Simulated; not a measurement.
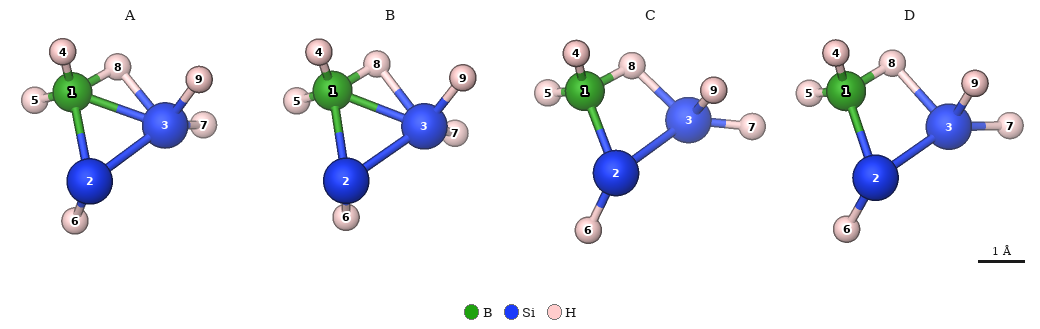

4 geometries from one relaxation of BSi2H6 (charge −1), in shuffled order. The picture is a ball-and-stick view, seen face on.

It is one of the separated reactants of a reaction.

Theory: RKS PBE-D4/def2-SVPD. Set-up: force threshold 0.03 eV/Å; at most 250 steps.

Question: Put them in the order of the run, from the start to the converged end.

Answer: C, D, A, B. They are steps 0, 2, 5, 10, at +241.3 kJ/mol, +89.3 kJ/mol, +6.71 kJ/mol relative to the last. Over 9 accepted moves (10 points after the start) the energy falls by 241.3 kJ/mol. Largest force component: 2.6 eV/Å at the start, 0.016 eV/Å at the end. The line search rejected the trial step at point 9 of the run. The atom that moves furthest after the best rigid fit is H7 (0.92 Å). By element the largest moves are H 0.92 Å, Si 0.70 Å, B 0.18 Å. Some distances before and after: B1–Si3 2.435 → 2.150 Å, B1–Si2 2.006 → 2.229 Å, Si3–H8 1.712 → 1.869 Å, Si3–H7 1.420 → 1.521 Å. Bond angles that change, for instance: Si2–Si3–H9 90.5° → 126.4°, Si3–Si2–H6 118.9° → 85.7°, B1–Si2–H6 119.4° → 93.2°. Cost: 9 s on 2 threads of AMD EPYC 9R45 96-Core, with other jobs on the host.
